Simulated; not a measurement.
# Metal on semiconductor: SiC/GaN/HfN, part 5 of 6

Aim: where the metal's Fermi level sits in the semiconductor's gap in SiC/GaN/HfN, and what the stack passes. The semiconductor is SiC zinc blende(111), undoped, with its far face capped by hydrogen, and the metal is HfN rock salt(111), with GaN zinc blende(111) between them (whole bilayers). After relaxation the nearest pair at the metal is N–Ga at 1.88 Å, along the normal. The common net has a side of 3.097 Å, which strains the semiconductor by +0.0 %, the layer between by -3.7 % and the metal by -3.3 %, against typed lattice constants near PBE's. The first steps treat the bulk crystals alone.

PBE DFT, plane waves, PAW files (the session's first sound run).

So far, transmission at the Fermi level (a spin, zone mean): step 5 (T(E) from the semiconductor into the metal, atomic planes …) 4.2e-5. Also channels of the lower lead: step 5 0.0278.

**6. The contact's transmission, atomic planes in the barrier 6, gap between the electrodes 9.79 Å**

Level of this step: PBE DFT, plane waves, PAW files; ballistic transmission by layer matching between semi-infinite leads.

System of this step: SiC/GaN/HfN. The cell holds 34 atoms: 7 C, 7 Si, 10 N, 3 Ga, 6 Hf and 1 H. Its edges and angles: a = 3.097 Å, b = 3.097 Å, c = 56.686 Å, α = 90.0°, β = 90.0°, γ = 120.0°. Regions: left electrode, 14 atoms (7 C and 7 Si); barrier, 6 atoms (3 N and 3 Ga); right electrode, 13 atoms (7 N and 6 Hf). Vacuum lies along c.

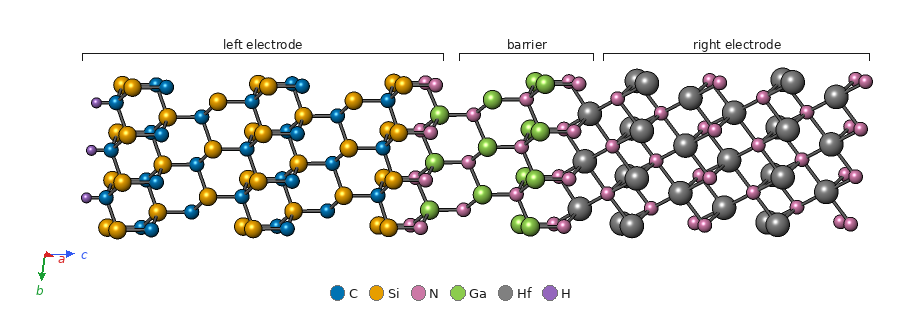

The cell of this step (carbon blue, silicon orange, nitrogen pink, gallium green, hafnium grey, hydrogen purple). Bonds to atoms that aren't drawn are left out. 1×3×1 cells are drawn. Some periodic images of atoms are drawn too.

A thicker layer between them.

Input file input.yaml:

```yaml
crystal:
  lattice:
    - [3.097, 0.0, 0.0]
    - [-1.5485, 2.6820806755, 0.0]
    - [0.0, 0.0, 56.6863032041]
  atoms:
    - { symbol: C, position: [0.66666667, 0.33333333, 0.1428916606] }
    - { symbol: Si, position: [0.0, 0.0, 0.1540426671] }
    - { symbol: C, position: [0.0, 0.0, 0.1874998338] }
    - { symbol: Si, position: [0.33333333, 0.66666667, 0.1986508403] }
    - { symbol: C, position: [0.33333333, 0.66666667, 0.232108007] }
    - { symbol: Si, position: [0.66666667, 0.33333333, 0.2432590135] }
    - { symbol: C, position: [0.66666667, 0.33333333, 0.2767161802] }
    - { symbol: Si, position: [0.0, 0.0, 0.2878671867] }
    - { symbol: C, position: [0.0, 0.0, 0.3213243534] }
    - { symbol: Si, position: [0.33333333, 0.66666667, 0.3324753599] }
    - { symbol: C, position: [0.33333333, 0.66666667, 0.3659325266] }
    - { symbol: Si, position: [0.66666667, 0.33333333, 0.3770835331] }
    - { symbol: C, position: [0.66666667, 0.33333333, 0.4107421161] }
    - { symbol: Si, position: [0.0, 0.0, 0.4213093303] }
    - { symbol: "N", position: [0.0, 0.0, 0.4527989081] }
    - { symbol: Ga, position: [0.33333333, 0.66666667, 0.4665995824] }
    - { symbol: "N", position: [0.33333333, 0.66666667, 0.500092348] }
    - { symbol: Ga, position: [0.66666667, 0.33333333, 0.513765771] }
    - { symbol: "N", position: [0.66666667, 0.33333333, 0.5472704785] }
    - { symbol: Ga, position: [0.0, 0.0, 0.5608893178] }
    - { symbol: "N", position: [0.0, 0.0, 0.5940731656] }
    - { symbol: Hf, position: [0.33333333, 0.66666667, 0.6146119331] }
    - { symbol: "N", position: [0.66666667, 0.33333333, 0.6370237338] }
    - { symbol: Hf, position: [0.0, 0.0, 0.6609726984] }
    - { symbol: "N", position: [0.33333333, 0.66666667, 0.684921663] }
    - { symbol: Hf, position: [0.66666667, 0.33333333, 0.7088706276] }
    - { symbol: "N", position: [0.0, 0.0, 0.7328195922] }
    - { symbol: Hf, position: [0.33333333, 0.66666667, 0.7567685568] }
    - { symbol: "N", position: [0.66666667, 0.33333333, 0.7807175214] }
    - { symbol: Hf, position: [0.0, 0.0, 0.8046664859] }
    - { symbol: "N", position: [0.33333333, 0.66666667, 0.8286154505] }
    - { symbol: Hf, position: [0.66666667, 0.33333333, 0.8525644151] }
    - { symbol: "N", position: [0.0, 0.0, 0.8765133797] }
    - { symbol: H, position: [0.66666667, 0.33333333, 0.1234866203] }
kpoints:
  mp_grid: { grid: [12, 12, 1] }
scf:
  occupations: { method: fermi_dirac, width: 0.1 }
  max_iter: 150
hamiltonian:
  xc: pbe
efield:
  axis: 3
  dipole_correction: true
output:
  transmission:
    kmesh: [18, 18]
    e_range: [-2.5, 2.5]
    de: 0.05
    leads: [[5, 7], [26, 28]]
  dos: { projected: true, e_range: [-6, 5], de: 0.05 }
  write_potential: true
  write_density: true
  volumetric_format: npy
```

Command:

```sh
dft run input.yaml --threads 4 --pin off --max-ram 16384MiB --backend cpu --events-out ev --progress --plain --runs-dir out
```

Numbers of over 12 decimals in the logs are rounded to 6 here.

What it wrote:

```text
[...]
Crystal: 34 atoms, lattice volume = 470.859 Å³
Basis set: ecut = 420 eV, 9177 PW (Γ)
Bands: 185, of which v1, the nominal top of the filled ones, is band 151 counted from 1 (150 counted from 0)
Symmetry: 6 space group operations
[...]
k-points: 19 of 144 (time reversal used)
[...]
SCF iter   1: F=—  HF=-115764.297796 eV  |F-HF|=—  |Δ(HF+E_count)|=         —  Δρ=1.34e-2  dr2=7.21e1  ethr=1.77e-3  p=-0.154 e·Å  D=-5.91e-2 V/Å  ΔV_dip=3.35 eV  dr2_dipole=1.09e2  V_vac-E_F(+/−)=7.62/4.30 eV  ⟨swp⟩=6.8  Hψ=15222  notcnv=0  defer=259
[...]
SCF iter  18: F=-115763.544147 eV  HF=-115763.544147 eV  |F-HF|=3.06e-8  |Δ(HF+E_count)|=   5.43e-8  Δρ=1.52e-6  dr2=4.01e-8  ethr=3.31e-11  p=-0.251 e·Å  D=-9.65e-2 V/Å  ΔV_dip=5.47 eV  dr2_dipole=4.16e-9  V_vac-E_F(+/−)=8.20/2.73 eV  ⟨swp⟩=18.7  Hψ=18682  notcnv=0
[...]
SCF 1 converged in 18 iterations: F = -115763.544147 eV  dr2 = 4.01e-8
[...]
transmission: 174 of 1702 steps passed
transmission: 342 of 1702 steps passed
[...]
transmission: 1702 of 1702 steps passed
[...]
SCF converged after 18 iterations
Free energy (F): -115763.544147 eV
[...]
Internal energy: -115763.367837 eV  (E = F + TS)
E sigma→0 (E₀):  -115763.455992 eV
Entropy (-TS):   -0.176310 eV (-5.186 meV/atom)
Fermi energy:    10.918356 eV
Dipole field:    D = -0.096577 V/Å  (p = -0.251307 e·Å, saw-weighted, corrected)
Work function:   Φ+ = 8.2071 eV   Φ− = 2.7329 eV
[...]
--- Band table (eV; the first three rows and the last of 19) ---
  k-point 0: bands = [... 147 lower, 10.3979, 10.7614, 10.7614, 11.0900, 11.2683, 11.2683, 11.3321, 11.8417, ... 30 higher]
  k-point 1: bands = [... 147 lower, 10.2601, 10.7084, 10.7568, 10.9798, 11.3496, 11.4245, 11.5309, 11.7342, ... 30 higher]
  k-point 2: bands = [... 147 lower, 9.6988, 10.2203, 10.7500, 10.7674, 11.2925, 11.6653, 11.9493, 12.0605, ... 30 higher]
  k-point 18: bands = [... 147 lower, 10.0632, 10.0658, 11.9627, 12.0240, 12.0715, 12.5259, 12.5926, 12.9028, ... 30 higher]
--- Transmission ---
  basis      : 73 plane waves across, 46 finite elements along
  points     : 37, standing for a mesh of 18 x 18
[...]
channels       : 2.777778e-2 a spin
[...]
slowest decay  : 0.0629 /Å at (0.4444, 0.0556)
[...]
channels       : 1.185185e0 a spin
[...]
slowest decay  : 0.4023 /Å at (0.3333, 0.3333)
  junction   : crystal 0 to crystal 1, 16.95 to 40.35 Å
    transmission   : 6.639710e-6 a spin
[...]
```

It took 3.4 min on 4 threads of Arm Neoverse V2, shared host; peak memory 3.2 GiB.

This step gave:

- free energy: -115763.5441 eV
- Fermi energy: 10.92 eV
- transmission at the Fermi level (a spin, zone mean): 6.64e-6
- potential step in the lower lead: 131.5 meV
- potential step in the upper lead: 90 meV

One spin. Transmission, zone mean against energy, zero at the Fermi level:

| energy (eV) | transmission, zone mean |
| --- | --- |
| -2.5000 | 1.6e-4 |
| -2.2500 | 3.3e-5 |
| -2.0000 | 9.2e-6 |
| -1.7500 | 0 |
| -1.5000 | 0 |
| -1.2500 | 0 |
| -1.0000 | 0 |
| -0.7500 | 0 |
| -0.5000 | 0 |
| -0.2500 | 0 |
| 0.0000 | 6.6e-6 |
| 0.2500 | 3.0e-5 |
| 0.5000 | 9.1e-5 |
| 0.7500 | 2.1e-4 |
| 1.0000 | 5.2e-4 |
| 1.2500 | 0.00144 |
| 1.5000 | 0.00534 |
| 1.7500 | 0.0194 |
| 2.0000 | 0.0485 |
| 2.2500 | 0.107 |
| 2.5000 | 0.154 |

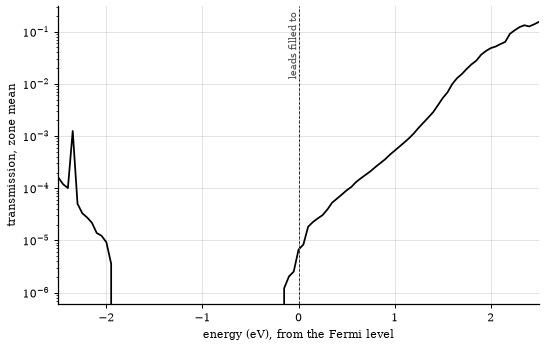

Transmission, zone mean against energy.

One spin. Open channels, zone mean against energy, zero at the Fermi level:

| energy (eV) | lower lead | upper lead |
| --- | --- | --- |
| -2.5000 | 0.972 | 0.287 |
| -2.2500 | 0.620 | 0.324 |
| -2.0000 | 0.435 | 0.417 |
| -1.7500 | 0.194 | 0.528 |
| -1.5000 | 0 | 0.620 |
| -1.2500 | 0 | 0.694 |
| -1.0000 | 0 | 0.864 |
| -0.7500 | 0 | 0.957 |
| -0.5000 | 0 | 1.03 |
| -0.2500 | 0 | 1.05 |
| 0.0000 | 0.0278 | 1.19 |
| 0.2500 | 0.0648 | 1.35 |
| 0.5000 | 0.139 | 1.46 |
| 0.7500 | 0.176 | 1.56 |
| 1.0000 | 0.306 | 1.59 |
| 1.2500 | 0.343 | 1.57 |
| 1.5000 | 0.472 | 1.74 |
| 1.7500 | 0.528 | 1.70 |
| 2.0000 | 0.602 | 1.59 |
| 2.2500 | 0.75 | 1.94 |
| 2.5000 | 0.898 | 2.21 |

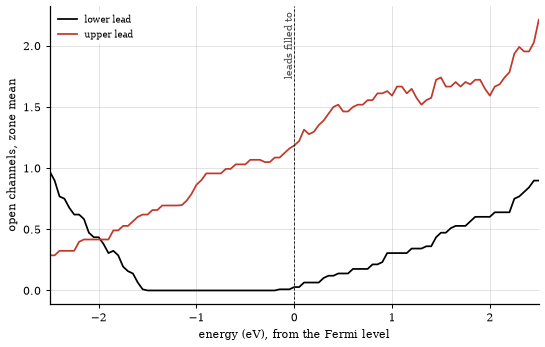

Open channels, zone mean against energy.

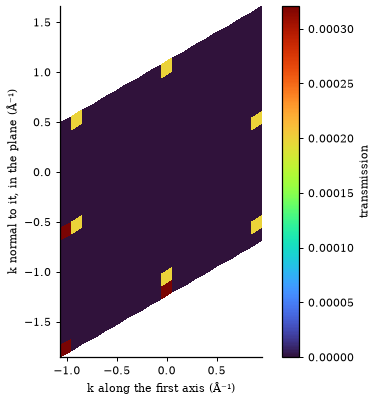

Transmission over k1 and k2. At 0.0000 eV from the Fermi level.

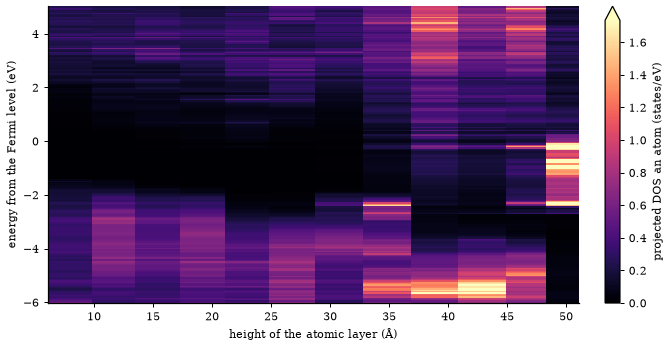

Projected DOS an atom over height of the atomic layer and energy from the Fermi level. Layers: H C Si C Si C Si C Si C Si C Si C Si N Ga N Ga N Ga N Hf N Hf N Hf N Hf N Hf N Hf N; projections on atoms miss part of the total, and the computed bands can run out at the top of the range; a column is the mean of 3 neighbouring layers, the last of those left over.

The semiconductor's channels close between -1.55 and -0.15 eV. In the worse lead the potential repeats within 132 meV, which the program flags as too much for a lead, so a field runs through the lead, as a polar stacking gives, or the lead is short. At one or more of this run's solves the program warned of density in the dipole ramp over its bound, where dipole, forces and levels can be off.

**7. The contact's transmission, 36 atoms**

System of this step: SiC/GaN/HfN. The cell holds 36 atoms: 7 C, 7 Si, 11 N, 4 Ga, 6 Hf and 1 H. Cell: a = 3.097 Å, b = 3.097 Å, c = 59.361 Å, α = 90.0°, β = 90.0°, γ = 120.0°. Regions: left electrode, 14 atoms (7 C and 7 Si); barrier, 8 atoms (4 N and 4 Ga); right electrode, 13 atoms (7 N and 6 Hf). Vacuum lies along c.

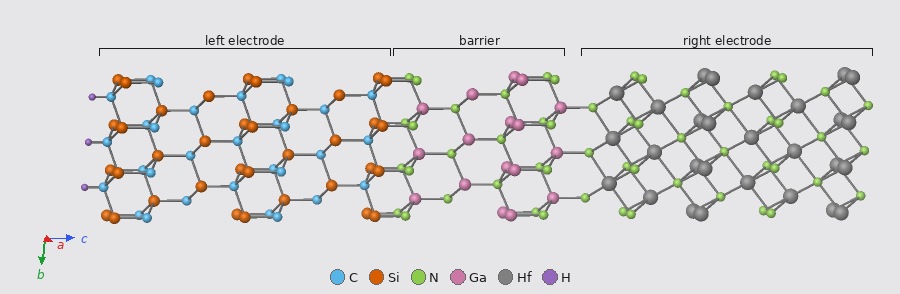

The cell of this step (carbon blue, silicon orange, nitrogen green, gallium pink, hafnium grey, hydrogen purple). 1×3×1 cells are drawn. Some periodic images of atoms are drawn too.

A thicker layer between them.

Input file input.yaml:

```yaml
crystal:
  lattice:
    - [3.097, 0.0, 0.0]
    - [-1.5485, 2.6820806755, 0.0]
    - [0.0, 0.0, 59.3606570134]
  atoms:
    - { symbol: C, position: [0.66666667, 0.33333333, 0.1364540153] }
    - { symbol: Si, position: [0.0, 0.0, 0.1471026396] }
    - { symbol: C, position: [0.0, 0.0, 0.1790524729] }
    - { symbol: Si, position: [0.33333333, 0.66666667, 0.1897010972] }
    - { symbol: C, position: [0.33333333, 0.66666667, 0.2216509305] }
    - { symbol: Si, position: [0.66666667, 0.33333333, 0.2322995548] }
    - { symbol: C, position: [0.66666667, 0.33333333, 0.2642493881] }
    - { symbol: Si, position: [0.0, 0.0, 0.2748980124] }
    - { symbol: C, position: [0.0, 0.0, 0.3068478457] }
    - { symbol: Si, position: [0.33333333, 0.66666667, 0.31749647] }
    - { symbol: C, position: [0.33333333, 0.66666667, 0.3494463033] }
    - { symbol: Si, position: [0.66666667, 0.33333333, 0.3600949276] }
    - { symbol: C, position: [0.66666667, 0.33333333, 0.3922371029] }
    - { symbol: Si, position: [0.0, 0.0, 0.4023282362] }
    - { symbol: "N", position: [0.0, 0.0, 0.4323991257] }
    - { symbol: Ga, position: [0.33333333, 0.66666667, 0.4455780434] }
    - { symbol: "N", position: [0.33333333, 0.66666667, 0.4775618717] }
    - { symbol: Ga, position: [0.66666667, 0.33333333, 0.490619271] }
    - { symbol: "N", position: [0.66666667, 0.33333333, 0.5226145033] }
    - { symbol: Ga, position: [0.0, 0.0, 0.5356719025] }
    - { symbol: "N", position: [0.0, 0.0, 0.5676671348] }
    - { symbol: Ga, position: [0.33333333, 0.66666667, 0.5806724096] }
    - { symbol: "N", position: [0.33333333, 0.66666667, 0.6123612377] }
    - { symbol: Hf, position: [0.66666667, 0.33333333, 0.6319746797] }
    - { symbol: "N", position: [0.0, 0.0, 0.6533767698] }
    - { symbol: Hf, position: [0.33333333, 0.66666667, 0.6762467705] }
    - { symbol: "N", position: [0.66666667, 0.33333333, 0.6991167712] }
    - { symbol: Hf, position: [0.0, 0.0, 0.721986772] }
    - { symbol: "N", position: [0.33333333, 0.66666667, 0.7448567727] }
    - { symbol: Hf, position: [0.66666667, 0.33333333, 0.7677267734] }
    - { symbol: "N", position: [0.0, 0.0, 0.7905967741] }
    - { symbol: Hf, position: [0.33333333, 0.66666667, 0.8134667748] }
    - { symbol: "N", position: [0.66666667, 0.33333333, 0.8363367755] }
    - { symbol: Hf, position: [0.0, 0.0, 0.8592067762] }
    - { symbol: "N", position: [0.33333333, 0.66666667, 0.8820767769] }
    - { symbol: H, position: [0.66666667, 0.33333333, 0.1179232231] }
kpoints:
  mp_grid: { grid: [12, 12, 1] }
scf:
  occupations: { method: fermi_dirac, width: 0.1 }
  max_iter: 150
hamiltonian:
  xc: pbe
efield:
  axis: 3
  dipole_correction: true
output:
  transmission:
    kmesh: [18, 18]
    e_range: [-2.5, 2.5]
    de: 0.05
    leads: [[5, 7], [28, 30]]
  dos: { projected: true, e_range: [-6, 5], de: 0.05 }
  write_potential: true
  write_density: true
  volumetric_format: npy
```

What it wrote:

```text
[...]
Crystal: 36 atoms, lattice volume = 493.074 Å³
Basis set: ecut = 420 eV, 9583 PW (Γ)
Bands: 196, of which v1, the nominal top of the filled ones, is band 160 counted from 1 (159 counted from 0)
Symmetry: 6 space group operations
[...]
k-points: 19 of 144 (time reversal used)
[...]
SCF iter   1: F=—  HF=-119932.284397 eV  |F-HF|=—  |Δ(HF+E_count)|=         —  Δρ=1.46e-2  dr2=1.29e2  ethr=1.77e-3  p=-0.143 e·Å  D=-5.26e-2 V/Å  ΔV_dip=3.12 eV  dr2_dipole=2.12e2  V_vac-E_F(+/−)=7.51/4.40 eV  ⟨swp⟩=6.9  Hψ=15892  notcnv=0  defer=284
[...]
SCF iter  21: F=-119931.320834 eV  HF=-119931.320835 eV  |F-HF|=1.85e-8  |Δ(HF+E_count)|=   5.70e-8  Δρ=1.86e-6  dr2=3.01e-8  ethr=3.13e-11  p=-0.251 e·Å  D=-9.21e-2 V/Å  ΔV_dip=5.47 eV  dr2_dipole=8.48e-11  V_vac-E_F(+/−)=8.20/2.73 eV  ⟨swp⟩=19.2  Hψ=20314  notcnv=0
[...]
SCF 1 converged in 21 iterations: F = -119931.320834 eV  dr2 = 3.01e-8
[...]
transmission: 196 of 1924 steps passed
transmission: 388 of 1924 steps passed
[...]
transmission: 1924 of 1924 steps passed
[...]
SCF converged after 21 iterations
Free energy (F): -119931.320834 eV
[...]
Internal energy: -119931.142358 eV  (E = F + TS)
E sigma→0 (E₀):  -119931.231596 eV
Entropy (-TS):   -0.178477 eV (-4.958 meV/atom)
Fermi energy:    10.980668 eV
Dipole field:    D = -0.092155 V/Å  (p = -0.251113 e·Å, saw-weighted, corrected)
Work function:   Φ+ = 8.2046 eV   Φ− = 2.7342 eV
[...]
--- Band table (eV; the first three rows and the last of 19) ---
  k-point 0: bands = [... 156 lower, 10.4633, 10.8239, 10.8239, 11.0394, 11.2711, 11.3323, 11.3323, 11.9078, ... 32 higher]
  k-point 1: bands = [... 156 lower, 10.3252, 10.7744, 10.8191, 11.0453, 11.3990, 11.4810, 11.4883, 11.7167, ... 32 higher]
  k-point 2: bands = [... 156 lower, 9.7640, 10.2856, 10.8123, 10.8348, 11.3589, 11.7353, 12.0127, 12.0962, ... 32 higher]
  k-point 18: bands = [... 156 lower, 10.1255, 10.1279, 12.0278, 12.0869, 12.1348, 12.5934, 12.6569, 12.9503, ... 32 higher]
--- Transmission ---
  basis      : 73 plane waves across, 52 finite elements along
  points     : 37, standing for a mesh of 18 x 18
[...]
channels       : 2.777778e-2 a spin
[...]
slowest decay  : 0.0638 /Å at (0.4444, 0.0556)
  crystal 1  : Hf1N1, at the sites [28, 30], period 2.7152 Å, over 14.93 Å; its Hamiltonian steps by up to 464.7 meV: too much for a lead, lay more layers or, if its atoms are ordered, name the step of that order
[...]
channels       : 1.179012e0 a spin
[...]
slowest decay  : 0.4049 /Å at (0.3333, 0.3333)
  junction   : crystal 0 to crystal 1, 16.95 to 45.41 Å
    transmission   : 1.582058e-6 a spin
[...]
```

It took 4.1 min on 4 threads; peak memory 3.4 GiB.

The run converged, but its result is set aside: the leads' potential steps by 465 meV from one period to the next, far too much for a lead.

(Part 5 of 6 ends here.)

[Logs are printed without paths, hosts, clocks, repeated set-up lines and the standing remarks that a program may print on its own settings, such as how far it seeks lower states.]

[Hosts, paths, dates, database ids (printed as entryN), source tags and the programs' standing remarks are cut or masked in the printed files.]
